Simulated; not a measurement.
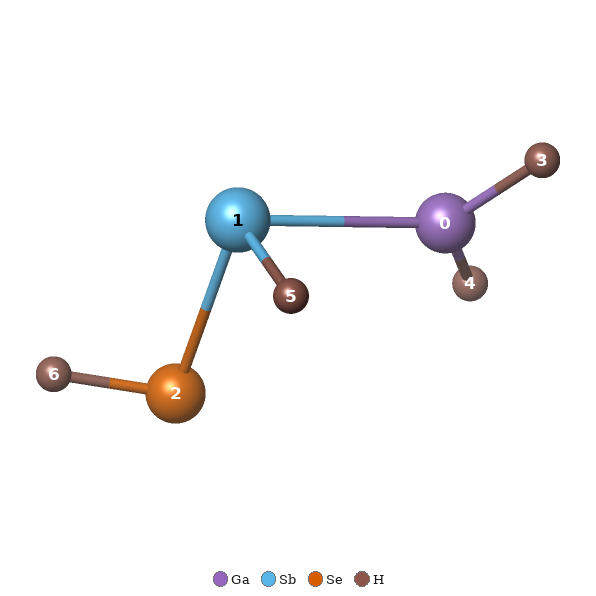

The picture shows the input geometry. Atoms are numbered from 0, in the order of the input.

Input file:

```yaml
crystal:
  periodic: [false, false, false]
  atoms:
    - {symbol: Ga, position_ang: [-1.136437, 0.772472, -0.950871]}
    - {symbol: Sb, position_ang: [-0.364129, -0.814899, 0.989272]}
    - {symbol: Se, position_ang: [2.038364, -0.934865, 0.094752]}
    - {symbol: H, position_ang: [-2.441673, 1.620865, -0.732038]}
    - {symbol: H, position_ang: [-0.331143, 0.839147, -2.296210]}
    - {symbol: H, position_ang: [-0.147057, 0.596050, 1.944674]}
    - {symbol: H, position_ang: [2.382065, -2.078780, 0.950421]}
basis:
  gaussian: {orbitals: def2-SVP}
hamiltonian: {xc: {name: r2SCAN}, dispersion: rvv10}
md: {timestep: 0.5 fs, n_steps: 30, ensemble: nve, temperature: 300, initial_velocities: maxwell_boltzmann, seed: 375}
```

Command:

```sh
dft run in.yaml --threads 4 --pin off --events-out ev --progress --plain --max-ram 10444MiB
```

What the program printed (its end):

```
mean field -124314.31672251 eV, -4568.4668762820 hartree, gradient 8.8e-5 eV, S^2 0.000000; 0 other end points of the search recorded, 0 dependent functions left out
the calculation of the forces begins
reference -124314.31673394 eV, -4568.4668767021 hartree; 46, 46 occupied and 64, 64 virtual orbitals, 1249 factors
1249 factors; their error is unknown
mean field -124314.31672251 eV, -4568.4668762820 hartree, gradient 8.8e-5 eV, S^2 0.000000; 1 other end points of the search recorded, 0 dependent functions left out
the calculation of the forces begins
reference -124314.31673394 eV, -4568.4668767021 hartree; 46, 46 occupied and 64, 64 virtual orbitals, 1249 factors
md step    30: t =    15.00 fs  T =   140.3 K  F+E_penalty+E_count = -124314.31672251 eV  E_kin = 0.090644 eV  conserved = -124314.22607867 eV  (27 SCF iters)
Total energy: -124314.31673394 eV, -4568.4668767021 hartree
Atom 0 at    -1.160094     0.771338    -0.934276 Å, force     0.007430    -0.382306    -0.478221 eV/Å
Atom 1 at    -0.365750    -0.803397     0.971639 Å, force    -0.178690    -0.855563    -0.561940 eV/Å
Atom 2 at     2.067166    -0.950954     0.111270 Å, force    -0.007363    -0.176505     0.114502 eV/Å
Atom 3 at    -2.442067     1.571665    -0.601784 Å, force    -0.239111     0.266162     0.097444 eV/Å
Atom 4 at    -0.527955     0.844374    -2.376682 Å, force     0.056069     0.050788     0.188304 eV/Å
Atom 5 at    -0.232869     0.703669     1.642373 Å, force     0.222720     1.008218     0.717441 eV/Å
Atom 6 at     2.240798    -2.192799     0.890880 Å, force     0.138944     0.089206    -0.077530 eV/Å
Dipole moment:    -0.215187    -0.064299     0.114696 e Å
```

The run converged.

Run time: the run behind this (7 atoms in its input) needed 1.9 min (wall time) on 4 threads of Arm Neoverse V1. The host was shared with other jobs. The program was a development build.
